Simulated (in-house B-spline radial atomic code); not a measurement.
# Pb⁵²⁺: excited configurations in jj coupling

Wanted: excitation energies of Pb⁵²⁺ as differences of total energies (ΔSCF).

Method: Dirac-Hartree-Fock, average of configuration, Fermi nucleus, basis-set limit. Code: in-house B-spline radial atomic code version 1.

## Step 1: The atom as given

```
element       : lead (Z = 82)
charge        : +52
electrons     : 30
configuration : 1s2 2s2 2p6 3s2 3p6 3d10 4s2
Hamiltonian   : Dirac-Coulomb
nucleus       : Fermi, rms radius 5.501 fm
```

Settings, as recorded:

```ini
Z = 82
electrons = 30.0
configuration = 1s2 2s2 2p6 3s2 3p6 3d10 4s2
hamiltonian = dirac
method = hf
spin_polarised = False
nucleus = fermi
rms_radius = 5.5012
mass_number = 208
atomic_mass = 207.976652005
speed_of_light = 137.035999084
```

This reference run was done before. Its total energy is -18854.426576 hartree, and its levels are (the highest eight at most):

| orbital | occupation | energy (eV) | <r> (bohr) |
| --- | --- | --- | --- |
| 2p1/2 | 2 | -18200.3 | 0.05482 |
| 2p3/2 | 4 | -15997.4 | 0.06365 |
| 3s1/2 | 2 | -6617.06 | 0.1703 |
| 3p1/2 | 2 | -6328.13 | 0.1610 |
| 3p3/2 | 4 | -5808.25 | 0.1758 |
| 3d3/2 | 4 | -5359.36 | 0.1524 |
| 3d5/2 | 6 | -5248.36 | 0.1569 |
| 4s1/2 | 2 | -3215.95 | 0.3388 |

## Step 2: Configuration 1s2 2s2 2p6 3s2 3p-1 3p+4 3d10 4s2 8d+1

In configurations, a minus sign after the shell means j = l − 1/2 and a plus sign j = l + 1/2; the count of electrons follows.

Settings: those of step 1 with these lines changed.

```diff
@@ -2,3 +2,3 @@
 electrons = 30.0
-configuration = 1s2 2s2 2p6 3s2 3p6 3d10 4s2
+configuration = 1s2 2s2 2p6 3s2 3p-1 3p+4 3d10 4s2 8d+1
 hamiltonian = dirac
```

From the run's result record (rounded, not every field):

```text
{
  "status": "converged",
  "scf [iteration, energy, orbital gradient]": [
    [1, -18533.7448102, 9.69],
    [2, -18643.4987397, 1.22],
    [3, -18644.9922152, 0.53],
    [4, -18645.2792949, 0.231],
    [5, -18645.3458955, 0.0286],
    [6, -18645.3470162, 0.000193],
    [7, -18645.3470163, 6.36e-06],
    [8, -18645.3470163, 5.73e-08]
  ],
  "energy [hartree]": {"total": -18645.3470163, "kinetic": 21933.8767945, "nuclear": -43511.3138908, "coulomb": 3194.14721258, "exact_exchange": -262.057132511},
  "breit [hartree]": {"gaunt": 25.55421, "retardation": -2.610167, "frequency_dependence": -0.5496809},
  "qed [hartree]": {"self_energy": 20.9485, "uehling": -4.455217, "wichmann_kroll": 0.2049209},
  "recoil [hartree]": 0.03168537,
  "total_with_corrections [hartree]": -18606.2227652,
  "orbitals [hartree, bohr; first row names the columns]": [
    ["name", "occ", "eps", "<r>"],
    ["1s1/2", 2.0, -3369.9712, 0.016049],
    ["2s1/2", 2.0, -698.52219, 0.06667],
    ["2p1/2", 2.0, -674.44429, 0.054833],
    ["2p3/2", 4.0, -593.65796, 0.063579],
    ["3s1/2", 2.0, -246.94423, 0.16972],
    ["3p1/2", 1.0, -237.04359, 0.16024],
    ["3p3/2", 4.0, -217.45977, 0.17491],
    ["3d3/2", 4.0, -201.00574, 0.15142],
    ["3d5/2", 6.0, -197.24212, 0.15592],
    ["4s1/2", 2.0, -120.59123, 0.33602],
    ["8d5/2", 1.0, -23.320462, 1.6488]
  ],
  "sum_r [bohr^k]": {"-1": 530.6851, "1": 5.590722, "2": 3.854043},
  "energy_minus_base [hartree]": 209.07956,
  "energy_minus_base_with_corrections [hartree]": 208.566216
}
```

Run time: 1.7 s. Hardware: 1 thread, shared host.

energy_minus_base is the energy less that of the reference run.

## Step 3: 1s2 2s2 2p6 3s2 3p6 3d-3 3d+6 4s2 8f-1

Settings: those of step 2 with these lines changed.

```diff
@@ -2,3 +2,3 @@
 electrons = 30.0
-configuration = 1s2 2s2 2p6 3s2 3p-1 3p+4 3d10 4s2 8d+1
+configuration = 1s2 2s2 2p6 3s2 3p6 3d-3 3d+6 4s2 8f-1
 hamiltonian = dirac
```

Main fields:

```text
{
  "status": "converged",
  "scf [iteration, energy, orbital gradient]": [
    [1, -18572.3769066, 9.39],
    [2, -18678.6648914, 1.12],
    [3, -18679.9752214, 0.489],
    [4, -18680.230204, 0.214],
    [5, -18680.2904565, 0.0258],
    [6, -18680.2913716, 0.000105],
    [7, -18680.2913716, 5.86e-06],
    [8, -18680.2913716, 6.61e-08]
  ],
  "energy [hartree]": {"total": -18680.2913716, "kinetic": 22020.2996998, "nuclear": -43629.5751346, "coulomb": 3192.5785951, "exact_exchange": -263.594531981},
  "breit [hartree]": {"gaunt": 25.83707, "retardation": -2.638377, "frequency_dependence": -0.5445313},
  "qed [hartree]": {"self_energy": 20.98671, "uehling": -4.463041, "wichmann_kroll": 0.2053512},
  "recoil [hartree]": 0.03164462,
  "total_with_corrections [hartree]": -18640.876543,
  "orbitals [hartree, bohr; first row names the columns]": [
    ["name", "occ", "eps", "<r>"],
    ["1s1/2", 2.0, -3369.0512, 0.016052],
    ["2s1/2", 2.0, -698.6722, 0.066686],
    ["2p1/2", 2.0, -674.6161, 0.054772],
    ["2p3/2", 4.0, -593.79434, 0.063598],
    ["3s1/2", 2.0, -247.35303, 0.16961],
    ["3p1/2", 2.0, -236.59628, 0.16033],
    ["3p3/2", 4.0, -217.60644, 0.17483],
    ["3d3/2", 3.0, -201.52971, 0.15133],
    ["3d5/2", 6.0, -197.44167, 0.15578],
    ["4s1/2", 2.0, -120.62408, 0.33594],
    ["8f5/2", 1.0, -22.639253, 1.6411]
  ],
  "sum_r [bohr^k]": {"-1": 532.1274, "1": 5.590249, "2": 3.844979},
  "energy_minus_base [hartree]": 174.135205,
  "energy_minus_base_with_corrections [hartree]": 173.912438
}
```

It took 1.2 s on 1 thread, shared host.

## Step 4: 1s2 2s2 2p6 3s2 3p6 3d10 4s1 8s1

Settings: those of step 3 with these lines changed.

```diff
@@ -2,3 +2,3 @@
 electrons = 30.0
-configuration = 1s2 2s2 2p6 3s2 3p6 3d-3 3d+6 4s2 8f-1
+configuration = 1s2 2s2 2p6 3s2 3p6 3d10 4s1 8s1
 hamiltonian = dirac
```

Main fields:

```text
{
  "status": "converged",
  "scf [iteration, energy, orbital gradient]": [
    [1, -18651.8435533, 9.52],
    [2, -18759.6566336, 1.21],
    [3, -18761.1635355, 0.53],
    [4, -18761.4515038, 0.232],
    [5, -18761.51779, 0.0486],
    [6, -18761.5189489, 0.00196],
    [7, -18761.5189493, 9.79e-05],
    [8, -18761.5189493, 0.000126],
    [9, -18761.5189493, 8.71e-06],
    [10, -18761.5189493, 5.47e-07]
  ],
  "energy [hartree]": {"total": -18761.5189493, "kinetic": 22087.0756832, "nuclear": -43844.4567668, "coulomb": 3265.64862477, "exact_exchange": -269.786490484},
  "breit [hartree]": {"gaunt": 25.99588, "retardation": -2.655001, "frequency_dependence": -0.544342},
  "qed [hartree]": {"self_energy": 20.87843, "uehling": -4.441602, "wichmann_kroll": 0.2044011},
  "recoil [hartree]": 0.03148693,
  "total_with_corrections [hartree]": -18722.0497008,
  "orbitals [hartree, bohr; first row names the columns]": [
    ["name", "occ", "eps", "<r>"],
    ["1s1/2", 2.0, -3365.9184, 0.016051],
    ["2s1/2", 2.0, -695.46807, 0.066725],
    ["2p1/2", 2.0, -671.56188, 0.054813],
    ["2p3/2", 4.0, -590.56485, 0.063633],
    ["3s1/2", 2.0, -245.39977, 0.17034],
    ["3p1/2", 2.0, -234.88483, 0.16088],
    ["3p3/2", 4.0, -215.73468, 0.17555],
    ["3d3/2", 4.0, -199.32525, 0.15216],
    ["3d5/2", 6.0, -195.23216, 0.15666],
    ["4s1/2", 1.0, -119.89129, 0.33785],
    ["8s1/2", 1.0, -25.407532, 1.5734]
  ],
  "sum_r [bohr^k]": {"-1": 534.7476, "1": 5.354215, "2": 3.476518},
  "energy_minus_base [hartree]": 92.9076269,
  "energy_minus_base_with_corrections [hartree]": 92.7392802
}
```

Run time: 1.8 s. Hardware: 1 thread, shared host.

## Step 5: 1s2 2s2 2p6 3s2 3p6 3d-4 3d+5 4s2 6g+1

Settings: those of step 4 with these lines changed.

```diff
@@ -2,3 +2,3 @@
 electrons = 30.0
-configuration = 1s2 2s2 2p6 3s2 3p6 3d10 4s1 8s1
+configuration = 1s2 2s2 2p6 3s2 3p6 3d-4 3d+5 4s2 6g+1
 hamiltonian = dirac
```

Main fields:

```text
{
  "status": "converged",
  "scf [iteration, energy, orbital gradient]": [
    [1, -18593.1202903, 9.68],
    [2, -18699.5042125, 1.11],
    [3, -18700.8222236, 0.482],
    [4, -18701.0784557, 0.211],
    [5, -18701.1389449, 0.026],
    [6, -18701.1398677, 0.000144],
    [7, -18701.1398678, 5.47e-06],
    [8, -18701.1398678, 3.68e-08]
  ],
  "energy [hartree]": {"total": -18701.1398678, "kinetic": 22049.3185234, "nuclear": -43701.2337546, "coulomb": 3214.54413986, "exact_exchange": -263.768776442},
  "breit [hartree]": {"gaunt": 25.90623, "retardation": -2.638523, "frequency_dependence": -0.5418216},
  "qed [hartree]": {"self_energy": 20.97598, "uehling": -4.462845, "wichmann_kroll": 0.2053426},
  "recoil [hartree]": 0.03168872,
  "total_with_corrections [hartree]": -18661.6638192,
  "orbitals [hartree, bohr; first row names the columns]": [
    ["name", "occ", "eps", "<r>"],
    ["1s1/2", 2.0, -3368.1728, 0.016052],
    ["2s1/2", 2.0, -697.85343, 0.066691],
    ["2p1/2", 2.0, -674.00289, 0.0548],
    ["2p3/2", 4.0, -592.83211, 0.063589],
    ["3s1/2", 2.0, -246.63793, 0.16963],
    ["3p1/2", 2.0, -236.24949, 0.16028],
    ["3p3/2", 4.0, -216.7331, 0.17491],
    ["3d3/2", 4.0, -200.86715, 0.15135],
    ["3d5/2", 5.0, -196.68166, 0.15584],
    ["4s1/2", 2.0, -119.98494, 0.33613],
    ["6g9/2", 1.0, -39.423744, 0.81671]
  ],
  "sum_r [bohr^k]": {"-1": 533.0013, "1": 4.762496, "2": 1.560269},
  "energy_minus_base [hartree]": 153.286708,
  "energy_minus_base_with_corrections [hartree]": 153.125162
}
```

It took 0.96 s on 1 thread, shared host.

## Step 6: Configuration 1s2 2s2 2p6 3s2 3p6 3d-4 3d+5 4s2 7p+1

Settings: those of step 5 with these lines changed.

```diff
@@ -2,3 +2,3 @@
 electrons = 30.0
-configuration = 1s2 2s2 2p6 3s2 3p6 3d-4 3d+5 4s2 6g+1
+configuration = 1s2 2s2 2p6 3s2 3p6 3d-4 3d+5 4s2 7p+1
 hamiltonian = dirac
```

Main fields:

```text
{
  "status": "converged",
  "scf [iteration, energy, orbital gradient]": [
    [1, -18585.8626484, 9.67],
    [2, -18692.0876705, 1.11],
    [3, -18693.4324804, 0.481],
    [4, -18693.6931874, 0.21],
    [5, -18693.7544595, 0.0263],
    [6, -18693.7554189, 0.000149],
    [7, -18693.7554189, 5.5e-06],
    [8, -18693.7554189, 3.5e-08]
  ],
  "energy [hartree]": {"total": -18693.7554189, "kinetic": 22042.6892029, "nuclear": -43675.4038755, "coulomb": 3202.79115572, "exact_exchange": -263.831901987},
  "breit [hartree]": {"gaunt": 25.92626, "retardation": -2.642365, "frequency_dependence": -0.5432187},
  "qed [hartree]": {"self_energy": 20.97815, "uehling": -4.462832, "wichmann_kroll": 0.205343},
  "recoil [hartree]": 0.03164355,
  "total_with_corrections [hartree]": -18654.2624402,
  "orbitals [hartree, bohr; first row names the columns]": [
    ["name", "occ", "eps", "<r>"],
    ["1s1/2", 2.0, -3368.4998, 0.016052],
    ["2s1/2", 2.0, -698.23245, 0.066693],
    ["2p1/2", 2.0, -674.36849, 0.054803],
    ["2p3/2", 4.0, -593.21175, 0.063591],
    ["3s1/2", 2.0, -247.07259, 0.16964],
    ["3p1/2", 2.0, -236.67918, 0.1603],
    ["3p3/2", 4.0, -217.17001, 0.17492],
    ["3d3/2", 4.0, -201.29382, 0.15137],
    ["3d5/2", 5.0, -197.10854, 0.15585],
    ["4s1/2", 2.0, -120.40348, 0.336],
    ["7p3/2", 1.0, -32.039243, 1.2234]
  ],
  "sum_r [bohr^k]": {"-1": 532.6863, "1": 5.16917, "2": 2.481398},
  "energy_minus_base [hartree]": 160.671157,
  "energy_minus_base_with_corrections [hartree]": 160.526541
}
```

Run time: 0.78 s. Hardware: 1 thread, shared host.

## Step 7: Energies above the reference

| net move | configuration | energy above the reference (eV) | with Breit, QED, recoil (eV) | largest <r> (bohr) |
| --- | --- | --- | --- | --- |
| 4s → 8s | 1s2 2s2 2p6 3s2 3p6 3d10 4s1 8s1 | 2528.15 | 2523.56 | 1.57 |
| 3d5/2 → 6g9/2 | 1s2 2s2 2p6 3s2 3p6 3d-4 3d+5 4s2 6g+1 | 4171.14 | 4166.75 | 0.817 |
| 3d5/2 → 7p3/2 | 1s2 2s2 2p6 3s2 3p6 3d-4 3d+5 4s2 7p+1 | 4372.08 | 4368.15 | 1.22 |
| 3d3/2 → 8f5/2 | 1s2 2s2 2p6 3s2 3p6 3d-3 3d+6 4s2 8f-1 | 4738.46 | 4732.40 | 1.64 |
| 3p1/2 → 8d5/2 | 1s2 2s2 2p6 3s2 3p-1 3p+4 3d10 4s2 8d+1 | 5689.34 | 5675.38 | 1.65 |

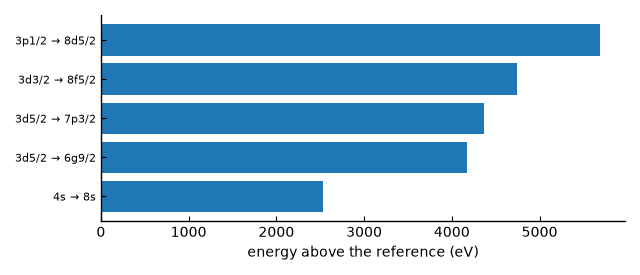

The configurations in order of energy, labelled by the net move of electrons.

**Reading.** The lowest of them is 4s → 8s at 2528.15 eV and the highest 3p1/2 → 8d5/2 at 5689.34 eV. Koopmans' estimate of the ionisation threshold is 3215.95 eV; 4 configurations exceed it by over 2 % and could autoionise. Two partly filled shells share a symmetry and can mix in the average, which may lower the energy, for: 4s → 8s. These are averages over configurations, without correlation, not spectroscopic levels.
